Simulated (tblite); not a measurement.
C5H8N2Si2: geometry relaxation (part 1 of 2)

- system: C5H8N2Si2
- method: GFN2-xTB geometry optimisation, gas phase (tblite 0.8.0)

It belongs to a series of runs on one base structure; here: H on Si replaced by N=CH2.

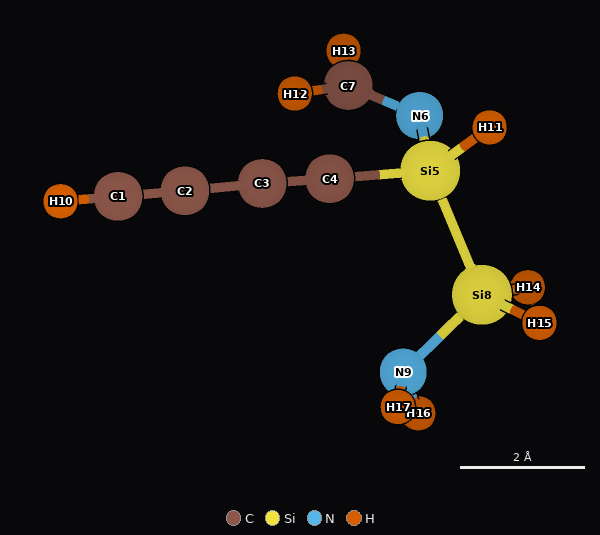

Figure 1. The structure as given in the input (ball-and-stick view, seen at a tilt; atoms are numbered from 1 in the order of the input).

### Key numbers

| quantity | value |
| --- | --- |
| outcome | converged |
| total energy | −651.3189 eV |
| hardware | 1 CPU thread, shared host |
| wall time | 1.2 s |
| peak memory | 0.18 GiB |

### The input
```
{"job": {"kind": "relax", "xc": "GFN2-xTB", "basis": "xTB"}, "charge": 0, "multiplicity": 1}
C      3.938900    -1.419100    -1.977800
C      3.017800    -0.855600    -1.414100
C      1.945000    -0.215300    -0.730000
C      1.018600     0.359400    -0.188400
Si    -0.360600     1.217200     0.635600
N     -0.429600     0.710700     2.316900
C      0.491500    -0.076500     2.736500
Si    -2.301500     0.740600    -0.337600
N     -2.274500    -0.839400    -1.187800
H      4.732600    -1.903000    -2.464000
H     -0.175100     2.683800     0.572200
H      1.293300    -0.446500     2.096700
H      0.421200    -0.378800     3.808400
H     -3.306900     0.710700     0.717900
H     -2.685200     1.777100    -1.326800
H     -3.195600    -1.348700    -1.052300
H     -2.136900    -0.704700    -2.215200
```

The first line tells a small driver script what to run in tblite; the rest is the geometry in Å.

Launched with:
```bash
OMP_NUM_THREADS=1 python <driver script> task.json out
```

### The program's output
```
step      E/eV     max force
  0    -650.65917    2.055
  1    -650.90453    1.640
  2    -650.96698    1.836
  3    -651.00416    1.480
  4    -651.03367    0.783
  5    -651.05865    0.667
  6    -651.09257    0.977
  7    -651.11544    0.509
  8    -651.13642    0.430
  9    -651.16141    0.703
 10    -651.17925    0.578
 11    -651.19220    0.303
 12    -651.19842    0.202
 13    -651.20267    0.179
 14    -651.20690    0.187
 15    -651.21170    0.195
 16    -651.21678    0.184
 17    -651.22096    0.167
 18    -651.22403    0.147
 19    -651.22696    0.166
 20    -651.23047    0.164
 21    -651.23436    0.181
 22    -651.23781    0.179
 23    -651.24060    0.117
 24    -651.24324    0.114
 25    -651.24600    0.125
 26    -651.24883    0.138
 27    -651.25156    0.118
 28    -651.25446    0.159
 29    -651.25814    0.170
 30    -651.26297    0.203
 31    -651.26776    0.163
 32    -651.27177    0.157
 33    -651.27362    0.149
 34    -651.27542    0.136
 35    -651.27691    0.095
 36    -651.27921    0.096
 37    -651.28079    0.117
 38    -651.28288    0.131
 39    -651.28497    0.134
 40    -651.28760    0.150
 41    -651.29054    0.140
 42    -651.29382    0.131
 43    -651.29651    0.107
 44    -651.29617    0.283
 45    -651.29852    0.131
 46    -651.29907    0.063
 47    -651.29978    0.047
 48    -651.30054    0.081
 49    -651.30147    0.096
 50    -651.30244    0.086
 51    -651.30318    0.051
 52    -651.30366    0.041
 53    -651.30401    0.048
 54    -651.30430    0.046
 55    -651.30460    0.039
 56    -651.30499    0.049
 57    -651.30550    0.057
 58    -651.30603    0.057
 59    -651.30640    0.044
 60    -651.30665    0.037
 61    -651.30688    0.032
 62    -651.30712    0.042
 63    -651.30731    0.036
 64    -651.30743    0.026
 65    -651.30751    0.031
 66    -651.30762    0.027
 67    -651.30779    0.040
 68    -651.30799    0.039
 69    -651.30819    0.041
 70    -651.30837    0.049
 71    -651.30854    0.032
 72    -651.30870    0.026
 73    -651.30880    0.023
 74    -651.30890    0.027
 75    -651.30903    0.038
 76    -651.30926    0.047
 77    -651.30954    0.046
 78    -651.30975    0.034
 79    -651.30987    0.025
 80    -651.30998    0.029
 81    -651.31016    0.048
 82    -651.31048    0.064
 83    -651.31094    0.062
 84    -651.31140    0.058
 85    -651.31172    0.044
 86    -651.31193    0.034
 87    -651.31210    0.030
 88    -651.31225    0.023
 89    -651.31237    0.024
 90    -651.31249    0.027
 91    -651.31265    0.035
 92    -651.31289    0.043
 93    -651.31317    0.050
 94    -651.31340    0.039
 95    -651.31355    0.025
 96    -651.31369    0.028
 97    -651.31387    0.034
 98    -651.31414    0.045
 99    -651.31452    0.052
100    -651.31488    0.035
101    -651.31513    0.038
102    -651.31529    0.031
103    -651.31547    0.037
104    -651.31595    0.058
105    -651.31655    0.065
106    -651.31723    0.075
107    -651.31762    0.074
108    -651.31762    0.182
109    -651.31793    0.048
110    -651.31800    0.108
111    -651.31818    0.051
112    -651.31838    0.041
113    -651.31844    0.023
114    -651.31849    0.021
115    -651.31854    0.024
116    -651.31858    0.028
117    -651.31863    0.022
118    -651.31868    0.016
119    -651.31872    0.015
120    -651.31875    0.012
121    -651.31877    0.010
122    -651.31879    0.011
123    -651.31881    0.013
124    -651.31885    0.015
125    -651.31890    0.012
126    -651.31894    0.008
```

### Trajectory as extended XYZ (Å, eV, eV/Å), 28 of the 127 frames kept, from step=0 to step=126
```
17
Properties=species:S:1:pos:R:3:forces:R:3 step=0 energy=-650.65917
C     3.9389   -1.4191   -1.9778   -1.2500   0.7550   0.7880
C     3.0178   -0.8556   -1.4141   -0.6950   0.3090   0.5310
C     1.9450   -0.2153   -0.7300    1.5110  -0.8230  -1.0780
C     1.0186    0.3594   -0.1884    1.1760  -0.4120  -0.6750
Si   -0.3606    1.2172    0.6356    0.0540   0.6560   0.7000
N    -0.4296    0.7107    2.3169    1.8140  -0.8740  -0.1080
C     0.4915   -0.0765    2.7365   -1.7150   0.9480   0.6190
Si   -2.3015    0.7406   -0.3376   -0.9990  -1.0870  -1.1060
N    -2.2745   -0.8394   -1.1878   -1.4860   0.5500  -0.3170
H     4.7326   -1.9030   -2.4640   -0.0340   0.0390   0.0000
H    -0.1751    2.6838    0.5722    0.2400  -0.1900   0.2160
H     1.2933   -0.4465    2.0967    0.0240  -0.1020   0.3670
H     0.4212   -0.3788    3.8084    0.2850   0.0440  -0.9080
H    -3.3069    0.7107    0.7179   -0.3040  -0.0770  -0.0770
H    -2.6852    1.7771   -1.3268   -0.0080  -0.0570   0.2040
H    -3.1956   -1.3487   -1.0523    1.5630   0.6980  -0.3950
H    -2.1369   -0.7047   -2.2152   -0.1750  -0.3780   1.2380
17
Properties=species:S:1:pos:R:3:forces:R:3 step=5 energy=-651.05865
C     3.9148   -1.4054   -1.9612   -0.0340   0.0090   0.0330
C     3.0038   -0.8558   -1.3996   -0.3620   0.1760   0.2510
C     1.9760   -0.2263   -0.7592    0.5000  -0.2680  -0.3510
C     1.0680    0.3603   -0.2154   -0.2680   0.4340   0.1240
Si   -0.3494    1.2199    0.6199    0.0410   0.0190  -0.0970
N    -0.3803    0.7187    2.2939   -0.1260   0.4320  -0.4240
C     0.4713   -0.0680    2.7494    0.2460  -0.2520   0.4000
Si   -2.3398    0.7176   -0.3621   -0.0810   0.1950   0.1010
N    -2.3235   -0.7975   -1.1917   -0.2280  -0.0520  -0.0770
H     4.7027   -1.8832   -2.4471    0.2010  -0.1160  -0.1300
H    -0.1508    2.6782    0.5939    0.2060  -0.1020   0.1550
H     1.2888   -0.4570    2.1423    0.1870  -0.2230   0.1570
H     0.4314   -0.3861    3.7898   -0.0510   0.0160  -0.0710
H    -3.3348    0.7000    0.7041   -0.2850  -0.1020  -0.0690
H    -2.6904    1.7780   -1.3161   -0.0890   0.1160   0.0170
H    -3.1584   -1.3498   -1.0696    0.0340  -0.1460  -0.0350
H    -2.1363   -0.7315   -2.1812    0.1080  -0.1360   0.0150
17
Properties=species:S:1:pos:R:3:forces:R:3 step=9 energy=-651.16141
C     3.9123   -1.4077   -1.9558    0.2070  -0.1390  -0.1270
C     2.9998   -0.8680   -1.3880   -0.2380   0.1890   0.1260
C     1.9777   -0.2124   -0.7764    0.2780  -0.1610  -0.1440
C     1.0959    0.4279   -0.2467    0.0120   0.0820  -0.2020
Si   -0.3391    1.2279    0.5789   -0.2110   0.0120   0.1080
N    -0.3177    0.7495    2.2484   -0.2150   0.0750  -0.0040
C     0.4800   -0.0595    2.7567    0.3920  -0.4360   0.3870
Si   -2.3795    0.7398   -0.3534   -0.1310   0.0230  -0.0150
N    -2.3807   -0.7658   -1.2007   -0.2100  -0.2480   0.0110
H     4.7046   -1.8829   -2.4499    0.0210  -0.0350   0.0040
H    -0.0842    2.6599    0.6424    0.1210   0.2460   0.0240
H     1.3175   -0.5129    2.2157    0.0150  -0.0570  -0.0350
H     0.4095   -0.3854    3.7994   -0.1960   0.2740  -0.1550
H    -3.4220    0.6678    0.6773   -0.0330  -0.0410  -0.1180
H    -2.7180    1.8131   -1.3073   -0.0520   0.0560   0.0820
H    -3.1581   -1.4025   -1.0811    0.1470   0.1500   0.0180
H    -2.1049   -0.7769   -2.1694    0.0920   0.0110   0.0400
17
Properties=species:S:1:pos:R:3:forces:R:3 step=14 energy=-651.20690
C     3.9202   -1.4181   -1.9581   -0.0120   0.0030   0.0120
C     3.0085   -0.8673   -1.3936    0.0410   0.0350  -0.0370
C     1.9900   -0.2027   -0.7899   -0.0090   0.0530  -0.0310
C     1.1037    0.4754   -0.3095   -0.1550   0.0220  -0.0380
Si   -0.3440    1.2392    0.5747    0.1010   0.0590  -0.0240
N    -0.2834    0.7320    2.2377    0.0230  -0.0850  -0.1160
C     0.5041   -0.0792    2.7726   -0.1460   0.0850  -0.0810
Si   -2.4154    0.7470   -0.3566    0.1640  -0.0230   0.0280
N    -2.4181   -0.7590   -1.2044    0.0710   0.0470   0.0430
H     4.7126   -1.8939   -2.4511    0.0190  -0.0460   0.0070
H    -0.0289    2.6815    0.6729   -0.0480  -0.1390  -0.0070
H     1.3388   -0.5600    2.2513   -0.0340  -0.0350   0.0690
H     0.3627   -0.3411    3.8151    0.0630  -0.0050   0.0990
H    -3.4811    0.6405    0.6399   -0.0370  -0.0230  -0.0030
H    -2.7472    1.8439   -1.2839   -0.0430   0.0310   0.0270
H    -3.1615   -1.4243   -1.0798   -0.0320   0.0390  -0.0060
H    -2.0680   -0.8020   -2.1472    0.0340  -0.0180   0.0550
17
Properties=species:S:1:pos:R:3:forces:R:3 step=19 energy=-651.22696
C     3.9233   -1.4244   -1.9564    0.0060   0.0150   0.0040
C     3.0200   -0.8437   -1.4081    0.0360  -0.0080  -0.0400
C     1.9973   -0.1756   -0.8154   -0.0070   0.0260  -0.0940
C     1.0767    0.4888   -0.3827    0.0500  -0.0150  -0.0190
Si   -0.3288    1.2443    0.5567   -0.0900  -0.1230  -0.0290
N    -0.2791    0.7017    2.1999   -0.0320   0.0580   0.0790
C     0.4898   -0.0908    2.7810    0.0310   0.0170   0.0030
Si   -2.3998    0.7532   -0.3452   -0.1590   0.0280  -0.0400
N    -2.4118   -0.7532   -1.1871    0.0900  -0.0300   0.0320
H     4.7139   -1.9142   -2.4405   -0.0040  -0.0250   0.0250
H    -0.0140    2.6712    0.6876   -0.0020   0.0450   0.0170
H     1.3303   -0.5964    2.2957   -0.0030  -0.0500   0.0110
H     0.3547   -0.3045    3.8394   -0.0470   0.0140  -0.0300
H    -3.5063    0.6183    0.6076    0.0670   0.0010   0.0610
H    -2.7748    1.8626   -1.2487    0.0270  -0.0080   0.0240
H    -3.1694   -1.4053   -1.0797   -0.0390   0.0610  -0.0030
H    -2.0290   -0.8202   -2.1140    0.0750  -0.0070  -0.0020
17
Properties=species:S:1:pos:R:3:forces:R:3 step=23 energy=-651.24060
C     3.9341   -1.4273   -1.9584    0.0000   0.0130  -0.0070
C     3.0341   -0.8231   -1.4304   -0.0440   0.0230  -0.0600
C     1.9989   -0.1473   -0.8647    0.0130  -0.0130  -0.0410
C     1.0603    0.4922   -0.4320    0.0180   0.0010   0.0580
Si   -0.3421    1.2251    0.5415    0.1030   0.0180   0.0050
N    -0.2858    0.6943    2.1891    0.0820   0.0110  -0.0180
C     0.4804   -0.0889    2.7860   -0.0330  -0.0340   0.0300
Si   -2.4155    0.7572   -0.3469    0.0590   0.0060   0.0270
N    -2.3754   -0.7644   -1.1622   -0.0390  -0.0010   0.0170
H     4.7192   -1.9416   -2.4266   -0.0010  -0.0030   0.0430
H    -0.0159    2.6553    0.6971   -0.0350  -0.0670  -0.0210
H     1.3136   -0.6325    2.3308   -0.0130   0.0290  -0.1100
H     0.3421   -0.2769    3.8462   -0.0760   0.0250   0.0860
H    -3.5037    0.6044    0.6155   -0.0300  -0.0040   0.0940
H    -2.7884    1.8795   -1.2241   -0.0420   0.0310  -0.0610
H    -3.1828   -1.3610   -1.0849    0.0070  -0.0140  -0.1060
H    -1.9801   -0.8330   -2.0860    0.0310  -0.0210   0.0620
17
Properties=species:S:1:pos:R:3:forces:R:3 step=28 energy=-651.25446
C     3.9443   -1.4258   -1.9637   -0.0260   0.0060  -0.0080
C     3.0347   -0.8007   -1.4784    0.0490  -0.0490  -0.0790
C     1.9993   -0.1229   -0.9236   -0.0360   0.0080   0.0260
C     1.0630    0.4967   -0.4593    0.0310  -0.0080  -0.0050
Si   -0.3326    1.2081    0.5302   -0.0390  -0.0120   0.0070
N    -0.2642    0.6975    2.1775   -0.0880   0.0250   0.0540
C     0.4670   -0.0979    2.8005   -0.0150   0.0510  -0.0400
Si   -2.4228    0.7652   -0.3345   -0.0240  -0.0030  -0.0060
N    -2.3626   -0.7673   -1.1351   -0.0920   0.0420  -0.0010
H     4.7277   -1.9690   -2.3983    0.0400  -0.0010   0.0050
H    -0.0239    2.6289    0.6999    0.0250   0.1400  -0.0280
H     1.2860   -0.6583    2.3409    0.0070  -0.0690   0.0700
H     0.3062   -0.2465    3.8668    0.0290  -0.0370  -0.0440
H    -3.5019    0.5920    0.6481    0.0830   0.0300  -0.0440
H    -2.8147    1.8953   -1.2162    0.0090  -0.1350   0.0840
H    -3.1971   -1.3305   -1.1310   -0.0410  -0.0190  -0.0440
H    -1.9155   -0.8531   -2.0337    0.0890   0.0300   0.0540
17
Properties=species:S:1:pos:R:3:forces:R:3 step=33 energy=-651.27362
C     3.9611   -1.4292   -1.9846   -0.0310  -0.0080  -0.0040
C     3.0348   -0.7700   -1.5814   -0.0020  -0.0340   0.0890
C     1.9994   -0.0882   -1.0219   -0.0020  -0.0300  -0.0120
C     1.0725    0.5038   -0.5037   -0.0070  -0.0070  -0.0020
Si   -0.3193    1.1976    0.5150    0.0490   0.1010  -0.0160
N    -0.2580    0.7102    2.1678    0.0060  -0.0190  -0.0160
C     0.4353   -0.0994    2.8148   -0.0180  -0.0200   0.0240
Si   -2.4264    0.7665   -0.3071    0.0240  -0.0590   0.0550
N    -2.3816   -0.7586   -1.1049   -0.0110  -0.1370  -0.0580
H     4.7560   -2.0116   -2.3461   -0.0270   0.0720  -0.0330
H    -0.0297    2.6287    0.6870    0.0330   0.0260  -0.0560
H     1.2291   -0.7244    2.3914   -0.0380   0.0280   0.0040
H     0.2606   -0.2100    3.8834    0.0140  -0.0280  -0.0080
H    -3.4732    0.5828    0.6932   -0.0550   0.0030   0.0860
H    -2.8620    1.8746   -1.1745    0.0020   0.0740  -0.0290
H    -3.2330   -1.2828   -1.2398    0.0700   0.0880  -0.0470
H    -1.7726   -0.8780   -1.8985   -0.0070  -0.0530   0.0230
17
Properties=species:S:1:pos:R:3:forces:R:3 step=37 energy=-651.28079
C     3.9545   -1.4307   -1.9877   -0.0390   0.0220   0.0120
C     3.0293   -0.7819   -1.5659    0.0440  -0.0580   0.0090
C     1.9925   -0.1005   -1.0132   -0.0420   0.0010   0.0680
C     1.0758    0.4964   -0.4829   -0.0120   0.0210  -0.0210
Si   -0.3145    1.2145    0.5201   -0.0400  -0.0480  -0.0080
N    -0.2667    0.7178    2.1740    0.0540   0.0160   0.0030
C     0.4303   -0.0970    2.8121   -0.0230   0.0070  -0.0400
Si   -2.4219    0.7535   -0.2995   -0.0230   0.0250  -0.0390
N    -2.3796   -0.7721   -1.1082    0.0060   0.0090   0.0100
H     4.7579   -1.9945   -2.3570   -0.0070   0.0330  -0.0360
H    -0.0284    2.6471    0.6659    0.0430   0.0280  -0.0190
H     1.2239   -0.7132    2.3793    0.0060   0.0010  -0.0320
H     0.2669   -0.2282    3.8789   -0.0490   0.0090   0.0170
H    -3.4665    0.5923    0.7165    0.0240  -0.0190  -0.0320
H    -2.8526    1.8691   -1.1804    0.0320  -0.0720   0.0860
H    -3.2392   -1.2784   -1.2581    0.0720   0.0700  -0.0490
H    -1.7687   -0.8821   -1.9036   -0.0470  -0.0460   0.0710
17
Properties=species:S:1:pos:R:3:forces:R:3 step=42 energy=-651.29382
C     3.9462   -1.4348   -2.0012    0.0280   0.0190   0.0010
C     3.0195   -0.7929   -1.5730   -0.0570   0.0350   0.0240
C     1.9784   -0.1049   -1.0312    0.0370  -0.0530   0.0430
C     1.0690    0.5144   -0.5137    0.0100  -0.0450  -0.0310
Si   -0.3073    1.2331    0.5068    0.0450   0.0010   0.0320
N    -0.2414    0.7425    2.1595   -0.0670   0.0640   0.0110
C     0.4020   -0.1018    2.8129    0.0810   0.0150   0.0160
Si   -2.4209    0.7372   -0.2717    0.0570  -0.0240   0.0790
N    -2.3771   -0.7838   -1.0846   -0.0680  -0.0730  -0.0520
H     4.7684   -1.9740   -2.3680   -0.0510   0.0170  -0.0200
H     0.0070    2.6680    0.6226   -0.0250  -0.0700   0.0010
H     1.1828   -0.7451    2.3929   -0.0380  -0.0150   0.0160
H     0.2166   -0.2173    3.8825   -0.0210   0.0100  -0.1220
H    -3.4554    0.5765    0.7528    0.0080  -0.0500  -0.0060
H    -2.8647    1.8493   -1.1263   -0.0370   0.0990  -0.0770
H    -3.2461   -1.2110   -1.3716    0.0560   0.0600   0.0440
H    -1.6841   -0.9435   -1.7986    0.0420   0.0100   0.0400
17
Properties=species:S:1:pos:R:3:forces:R:3 step=47 energy=-651.29978
C     3.9435   -1.4297   -2.0061    0.0290   0.0090  -0.0070
C     3.0115   -0.7989   -1.5745    0.0040  -0.0020   0.0040
C     1.9730   -0.1173   -1.0270    0.0110  -0.0220   0.0220
C     1.0630    0.5106   -0.5230   -0.0140  -0.0350   0.0140
Si   -0.2996    1.2368    0.5049   -0.0070   0.0260  -0.0130
N    -0.2377    0.7651    2.1605    0.0010   0.0020   0.0090
C     0.3920   -0.0950    2.8080   -0.0230   0.0210  -0.0090
Si   -2.4130    0.7279   -0.2552   -0.0040   0.0290  -0.0080
N    -2.3747   -0.7924   -1.0733    0.0210   0.0260  -0.0240
H     4.7659   -1.9603   -2.3807   -0.0030  -0.0160  -0.0380
H     0.0147    2.6693    0.5969   -0.0150  -0.0070   0.0130
H     1.1564   -0.7567    2.3899   -0.0080   0.0030  -0.0180
H     0.1900   -0.2153    3.8700    0.0080  -0.0030   0.0140
H    -3.4394    0.5615    0.7756   -0.0050  -0.0440  -0.0010
H    -2.8687    1.8443   -1.1089   -0.0050   0.0190  -0.0150
H    -3.2427   -1.1659   -1.4250    0.0170  -0.0070   0.0130
H    -1.6412   -0.9721   -1.7420   -0.0070   0.0010   0.0460
17
Properties=species:S:1:pos:R:3:forces:R:3 step=51 energy=-651.30318
C     3.9501   -1.4207   -2.0081   -0.0040  -0.0160  -0.0200
C     3.0123   -0.8114   -1.5582    0.0080  -0.0140   0.0210
C     1.9749   -0.1402   -0.9948    0.0080   0.0120  -0.0280
C     1.0547    0.4913   -0.5143    0.0120  -0.0150   0.0440
Si   -0.2990    1.2454    0.5060   -0.0410   0.0040  -0.0140
N    -0.2422    0.7796    2.1644    0.0160   0.0090  -0.0110
C     0.3895   -0.0866    2.8019   -0.0410  -0.0310  -0.0010
Si   -2.4133    0.7368   -0.2546   -0.0140  -0.0200  -0.0030
N    -2.3725   -0.7823   -1.0731    0.0020  -0.0150  -0.0240
H     4.7579   -1.9518   -2.4134    0.0050   0.0080  -0.0160
H     0.0158    2.6777    0.5919    0.0050  -0.0120   0.0020
H     1.1475   -0.7498    2.3737   -0.0040   0.0180  -0.0150
H     0.1880   -0.2213    3.8618    0.0170   0.0150   0.0280
H    -3.4374    0.5358    0.7750    0.0100   0.0190  -0.0280
H    -2.8660    1.8515   -1.1134   -0.0220   0.0100   0.0180
H    -3.2367   -1.1596   -1.4300    0.0160   0.0070   0.0220
H    -1.6307   -0.9825   -1.7249    0.0270   0.0200   0.0240
17
Properties=species:S:1:pos:R:3:forces:R:3 step=56 energy=-651.30499
C     3.9501   -1.4213   -2.0166   -0.0040  -0.0120  -0.0170
C     3.0147   -0.8191   -1.5522   -0.0130   0.0160  -0.0070
C     1.9758   -0.1454   -0.9931    0.0130  -0.0150   0.0160
C     1.0562    0.4767   -0.4990    0.0080   0.0050   0.0090
Si   -0.3029    1.2469    0.5042    0.0110   0.0190   0.0030
N    -0.2445    0.7886    2.1651   -0.0340  -0.0050   0.0130
C     0.3777   -0.0869    2.7994    0.0260   0.0320   0.0000
Si   -2.4161    0.7367   -0.2551    0.0170   0.0190   0.0110
N    -2.3684   -0.7806   -1.0732    0.0330   0.0120   0.0120
H     4.7579   -1.9467   -2.4297   -0.0020   0.0050  -0.0030
H     0.0166    2.6802    0.5854    0.0010  -0.0440  -0.0070
H     1.1340   -0.7468    2.3647   -0.0070  -0.0290  -0.0040
H     0.1885   -0.2180    3.8626   -0.0070   0.0120  -0.0050
H    -3.4334    0.5307    0.7772   -0.0250   0.0150   0.0000
H    -2.8742    1.8546   -1.1066   -0.0220   0.0050   0.0080
H    -3.2302   -1.1513   -1.4403    0.0290  -0.0300  -0.0260
H    -1.6089   -0.9863   -1.7027   -0.0240  -0.0060  -0.0010
```

Hardware: one thread of Arm Neoverse V1. The machine was shared with other jobs.
